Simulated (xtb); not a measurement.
# BH$_{3}$O$_{2}$: geometry relaxation (part 1 of 2)

- system: BH$_{3}$O$_{2}$, SMILES OBO
- method: GFN1-xTB (xtb 6.7.1 later snapshot)

The geometry comes from this level: PBE0-D4/def2-TZVP.

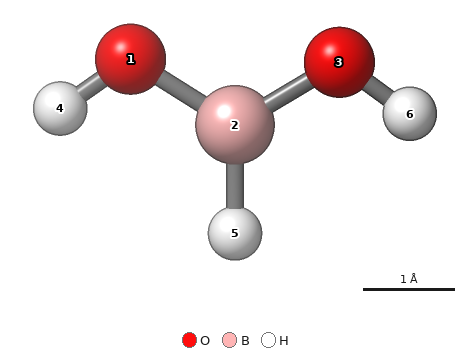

Fig. 1: The structure as given in the input (ball-and-stick view, seen on its broad side; atoms are numbered from 1 in the order of the input).

**Input file (struc.xyz)**
```
6
start
O     -1.17620000    -0.52450000    -0.25180000
B      0.04950000     0.02810000    -0.07290000
O      0.58060000    -0.05380000     1.17250000
H     -1.49470000    -0.43350000    -1.15060000
H      0.63780000     0.56560000    -0.97610000
H      1.44520000     0.35410000     1.23280000
```

**File .CHRG**
```
0
```

**File .UHF**
```
0
```

Command:
```bash
xtb --opt vtight --gfn1 -- struc.xyz | tee run.log
```

**Log**
```
* xtb version 6.7.1
   ID    Z sym.   atoms
    1    8 O      1, 3
    2    5 B      2
    3    1 H      4-6

           -------------------------------------------------
          |                Calculation Setup                |
           -------------------------------------------------

          program call               : xtb --opt vtight --gfn1 -- struc.xyz
          coordinate file            : struc.xyz
          omp threads                :                     1

########################################################################
[WARNING] Please study the warnings concerning your input carefully
-1- prog_main_parseArguments: The use of '--gfn1' is discouraged, please use '--gfn 1' next time
########################################################################

           -------------------------------------------------
          |                 G F N 1 - x T B                 |
           -------------------------------------------------

      * Hamiltonian:
        H0-scaling (s, p, d)           1.850000    2.250000    2.000000
        zeta-weighting                 0.000000
      * Dispersion:
        s8                             2.400000
        a1                             0.630000
        a2                             5.000000
        s9                             0.000000
      * Repulsion:
        kExp                           1.500000
        rExp                           1.000000
      * Coulomb:
        alpha                          2.000000
        third order                    atomic
        anisotropic                    false
      * Halogen bond correction:
        rad-scale                      1.300000
        damping                        0.440000

          ...................................................
          :                      SETUP                      :
          :.................................................:
          :  # basis functions                  18          :
          :  # atomic orbitals                  18          :
          :  # shells                           12          :
          :  # electrons                        18          :
          :  # halogen bonds                     0          :
          :  max. iterations                   250          :
          :  Hamiltonian                  GFN1-xTB          :
          :  restarted?                      false          :
          :  GBSA solvation                  false          :
          :  PC potential                    false          :
          :  electronic temp.          300.0000000     K    :
          :  accuracy                    1.0000000          :
          :  -> integral cutoff          0.2500000E+02      :
          :  -> integral neglect         0.1000000E-07      :
          :  -> SCF convergence          0.1000000E-05 Eh   :
          :  -> wf. convergence          0.2000000E-04 e    :
          :  Broyden damping             0.4000000          :
          :  net charge                          0          :
          :  unpaired electrons                  0          :
          ...................................................

 iter      E             dE          RMSdq      gap      omega  full diag
   1    -12.5127895 -0.125128E+02  0.786E+00    9.09       0.0  T
   2    -12.5782600 -0.654705E-01  0.422E+00    8.04       1.0  T
   3    -12.5793366 -0.107654E-02  0.142E+00    7.47       1.0  T
   4    -12.5796259 -0.289334E-03  0.519E-01    7.82       1.0  T
   5    -12.5810304 -0.140455E-02  0.180E-01    7.61       1.0  T
   6    -12.5811604 -0.129948E-03  0.659E-02    7.69       1.0  T
   7    -12.5811831 -0.227228E-04  0.140E-02    7.67       2.9  T
   8    -12.5811842 -0.106476E-05  0.120E-03    7.67      34.1  T
   9    -12.5811842 -0.698737E-08  0.160E-04    7.67     255.2  T
  10    -12.5811842 -0.120931E-09  0.253E-06    7.67   16166.0  T

   *** convergence criteria satisfied after 10 iterations ***

         #    Occupation            Energy/Eh            Energy/eV
      -------------------------------------------------------------
         1        2.0000           -0.7756502             -21.1065
       ...           ...                  ...                  ...
         3        2.0000           -0.6564814             -17.8638
         4        2.0000           -0.5909936             -16.0818
         5        2.0000           -0.5832325             -15.8706
         6        2.0000           -0.5606843             -15.2570
         7        2.0000           -0.5508293             -14.9888
         8        2.0000           -0.5093906             -13.8612
         9        2.0000           -0.4549797             -12.3806 (HOMO)
        10                         -0.1731328              -4.7112 (LUMO)
        11                         -0.1173287              -3.1927
        12                         -0.1123160              -3.0563
        13                         -0.0632946              -1.7223
        14                          0.1933429               5.2611
       ...                                ...                  ...
        18                          0.5916305              16.0991
      -------------------------------------------------------------
                  HL-Gap            0.2818469 Eh            7.6694 eV
             Fermi-level           -0.3140563 Eh           -8.5459 eV

 SCC (total)                   0 d,  0 h,  0 min,  0.003 sec
 SCC setup                      ...        0 min,  0.000 sec (  1.871%)
 Dispersion                     ...        0 min,  0.000 sec (  0.862%)
 classical contributions        ...        0 min,  0.000 sec (  0.187%)
 integral evaluation            ...        0 min,  0.000 sec ( 19.101%)
 iterations                     ...        0 min,  0.001 sec ( 43.936%)
 molecular gradient             ...        0 min,  0.001 sec ( 30.938%)
 printout                       ...        0 min,  0.000 sec (  2.678%)

         :::::::::::::::::::::::::::::::::::::::::::::::::::::
         ::                     SUMMARY                     ::
         :::::::::::::::::::::::::::::::::::::::::::::::::::::
         :: total energy             -12.492210583939 Eh    ::
         :: gradient norm              0.011268277145 Eh/a0 ::
         :: HOMO-LUMO gap              7.669444753407 eV    ::
         ::.................................................::
         :: SCC energy               -12.581184189153 Eh    ::
         :: -> electrostatic           0.079665342303 Eh    ::
         :: repulsion energy           0.089838704135 Eh    ::
         :: dispersion energy         -0.000865098921 Eh    ::
         :: halogen bond corr.         0.000000000000 Eh    ::
         :: add. restraining           0.000000000000 Eh    ::
         :: total charge               0.000000000000 e     ::
         :::::::::::::::::::::::::::::::::::::::::::::::::::::

      -----------------------------------------------------------
     |                   =====================                   |
     |                        A N C O P T                        |
     |                   =====================                   |
     |               Approximate Normal Coordinate               |
     |                Rational Function Optimizer                |
      -----------------------------------------------------------

          ...................................................
          :                      SETUP                      :
          :.................................................:
          :   optimization level         verytight          :
          :   max. optcycles                   200          :
          :   ANC micro-cycles                  20          :
          :   degrees of freedom                12          :
          :.................................................:
          :   RF solver                   davidson          :
          :   write xtbopt.log                true          :
          :   linear?                        false          :
          :   energy convergence         0.1000000E-06 Eh   :
          :   grad. convergence          0.2000000E-03 Eh/α :
          :   maximum RF displ.          1.0000000          :
          :   Hlow (freq-cutoff)         0.1000000E-01      :
          :   Hmax (freq-cutoff)         5.0000000          :
          :   S6 in model hess.         20.0000000          :
          ...................................................

generating ANC from exact Hessian ...
Using Lindh-Hessian (1995)
 Shifting diagonal of input Hessian by    0.0000000000000000
 Lowest  eigenvalues of input Hessian
    0.000000    0.000000    0.000000    0.000000    0.000000    0.000000
    0.024577    0.052847    0.067825    0.070228    0.078020    0.165586
    0.379658    0.432137    1.175671    1.392055    1.511413    1.790204
 Highest eigenvalues
    0.379658    0.432137    1.175671    1.392055    1.511413    1.790204

........................................................................
.............................. CYCLE    1 ..............................
........................................................................

 iter      E             dE          RMSdq      gap      omega  full diag
   1    -12.5811842 -0.125812E+02  0.152E-08    7.67       0.0  T
   2    -12.5811842 -0.159872E-13  0.148E-09    7.67  100000.0  T
   3    -12.5811842  0.000000E+00  0.511E-10    7.67  100000.0  T
     SCC iter.                  ...        0 min,  0.000 sec
     gradient                   ...        0 min,  0.001 sec
 * total energy  :   -12.4922106 Eh     change       -0.4796163E-13 Eh
   gradient norm :     0.0112683 Eh/α   predicted     0.0000000E+00 (-100.00%)
   displ. norm   :     0.0534254 α      lambda       -0.5020751E-03
   maximum displ.:     0.0527655 α      in ANC's #6, #5, #10, ...

........................................................................
.............................. CYCLE    2 ..............................
........................................................................

 iter      E             dE          RMSdq      gap      omega  full diag
   1    -12.5801799 -0.125802E+02  0.277E-02    7.60       0.0  T
   2    -12.5801824 -0.252465E-05  0.730E-03    7.60       5.6  T
   3    -12.5801825 -0.460729E-07  0.396E-03    7.60      10.3  T
   4    -12.5801825 -0.143598E-08  0.971E-04    7.60      42.0  T
   5    -12.5801825 -0.638659E-09  0.713E-05    7.60     572.7  T
   6    -12.5801825 -0.953726E-11  0.585E-07    7.60   69827.2  T
     SCC iter.                  ...        0 min,  0.000 sec
     gradient                   ...        0 min,  0.001 sec
 * total energy  :   -12.4925644 Eh     change       -0.3538301E-03 Eh
   gradient norm :     0.0067396 Eh/α   predicted    -0.2517546E-03 ( -28.85%)
   displ. norm   :     0.0515015 α      lambda       -0.2226418E-03
   maximum displ.:     0.0416255 α      in ANC's #6, #5, #10, ...

........................................................................
.............................. CYCLE    3 ..............................
........................................................................

 iter      E             dE          RMSdq      gap      omega  full diag
   1    -12.5799150 -0.125799E+02  0.268E-02    7.57       0.0  T
   2    -12.5799166 -0.152261E-05  0.102E-02    7.56       4.0  T
   3    -12.5799166 -0.263852E-07  0.527E-03    7.56       7.7  T
   4    -12.5799166 -0.145220E-08  0.635E-04    7.56      64.3  T
   5    -12.5799166 -0.663574E-09  0.914E-05    7.56     446.9  T
   6    -12.5799166 -0.160387E-10  0.381E-07    7.56  100000.0  T
     SCC iter.                  ...        0 min,  0.000 sec
     gradient                   ...        0 min,  0.001 sec
 * total energy  :   -12.4927031 Eh     change       -0.1386518E-03 Eh
   gradient norm :     0.0038883 Eh/α   predicted    -0.1116148E-03 ( -19.50%)
   displ. norm   :     0.0312331 α      lambda       -0.5557232E-04
   maximum displ.:     0.0276670 α      in ANC's #5, #6, #8, ...

........................................................................
.............................. CYCLE    4 ..............................
........................................................................

 iter      E             dE          RMSdq      gap      omega  full diag
   1    -12.5802747 -0.125803E+02  0.131E-02    7.57       0.0  T
   2    -12.5802748 -0.126274E-06  0.674E-03    7.57       6.1  T
   3    -12.5802748 -0.265694E-08  0.241E-03    7.57      16.9  T
   4    -12.5802748 -0.509521E-09  0.214E-04    7.57     191.1  T
   5    -12.5802748 -0.814957E-10  0.254E-05    7.57    1607.3  T
   6    -12.5802748 -0.163425E-11  0.590E-08    7.57  100000.0  T
     SCC iter.                  ...        0 min,  0.000 sec
     gradient                   ...        0 min,  0.001 sec
 * total energy  :   -12.4927420 Eh     change       -0.3889232E-04 Eh
   gradient norm :     0.0020137 Eh/α   predicted    -0.2781300E-04 ( -28.49%)
   displ. norm   :     0.0271175 α      lambda       -0.2863189E-04
   maximum displ.:     0.0257865 α      in ANC's #5, #8, #2, ...

........................................................................
.............................. CYCLE    5 ..............................
........................................................................

 iter      E             dE          RMSdq      gap      omega  full diag
   1    -12.5808216 -0.125808E+02  0.872E-03    7.58       0.0  T
   2    -12.5808216 -0.528357E-08  0.512E-03    7.58       8.0  T
   3    -12.5808216 -0.356678E-09  0.393E-04    7.58     103.9  T
   4    -12.5808216 -0.911253E-10  0.894E-05    7.58     456.5  T
   5    -12.5808216 -0.140492E-10  0.192E-06    7.58   21225.3  T
     SCC iter.                  ...        0 min,  0.000 sec
     gradient                   ...        0 min,  0.001 sec
 * total energy  :   -12.4927569 Eh     change       -0.1495857E-04 Eh
   gradient norm :     0.0008032 Eh/α   predicted    -0.1432815E-04 (  -4.21%)
   displ. norm   :     0.0200735 α      lambda       -0.8065466E-05
   maximum displ.:     0.0137920 α      in ANC's #2, #5, #1, ...

........................................................................
.............................. CYCLE    6 ..............................
........................................................................

 iter      E             dE          RMSdq      gap      omega  full diag
   1    -12.5811878 -0.125812E+02  0.324E-03    7.59       0.0  T
   2    -12.5811878 -0.818071E-08  0.186E-03    7.59      22.0  T
   3    -12.5811878 -0.125327E-09  0.605E-04    7.59      67.5  T
   4    -12.5811878 -0.355502E-10  0.460E-05    7.59     887.3  T
   5    -12.5811878 -0.497025E-11  0.761E-06    7.59    5361.3  T
     SCC iter.                  ...        0 min,  0.000 sec
     gradient                   ...        0 min,  0.001 sec
 * total energy  :   -12.4927494 Eh     change        0.7526856E-05 Eh
   gradient norm :     0.0017566 Eh/α   predicted    -0.4031865E-05 (-153.57%)
   displ. norm   :     0.0140153 α      lambda       -0.1315560E-04
   maximum displ.:     0.0104201 α      in ANC's #2, #5, #1, ...
```

Time and hardware: the xtb run behind this (6 atoms in its input) took 0.04 s (wall time) on one thread of Arm Neoverse V1. The host was shared with other jobs.
